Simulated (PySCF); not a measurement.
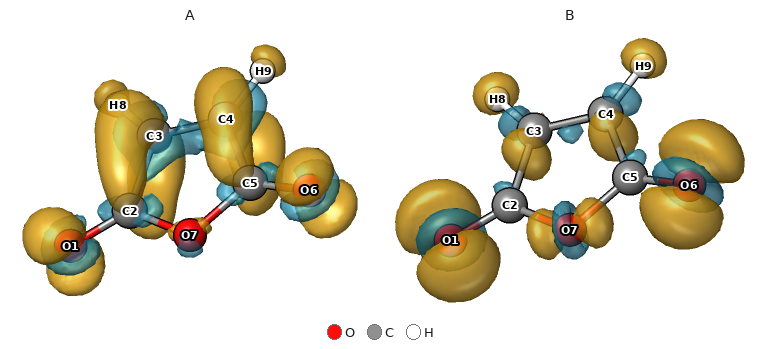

Figure. C4H2O3, SMILES `O=C1C=CC(=O)O1`. The two Fukui functions at ±0.03 e/Å³ (yellow positive, teal negative).

Method: r2SCAN/def2-SVPD; geometry: GFN2-xTB; program: PySCF. No frequency check shows the geometry to be a minimum.

Question: Which panel is f⁻ (electron removed) and which f⁺ (electron added)?

Answer: A is f⁺, B is f⁻. f⁻ (Hirshfeld-condensed) is largest on O1 and O6 (0.26 each); the vertical ionisation energy is 10.71 eV (the stability of the cation's solution wasn't checked). f⁺ (Hirshfeld-condensed) is largest on O1 and O6 (0.17 each), C3 and C4 (0.14 each) and C2 and C5 (0.10 each); the vertical electron affinity is 1.31 eV (the stability of the anion's solution wasn't checked; the anion's highest orbital has positive energy, so this value and f⁺ depend on the basis).

Question: What chemical potential and hardness follow from the two energies?

Answer: μ = −(I + A)/2 = −6.01 eV and η = I − A = 9.39 eV.

Run time: the PySCF run behind this (9 atoms in its input) took 6.9 min (wall time) on one thread of Arm Neoverse N1. The host was shared with other jobs.
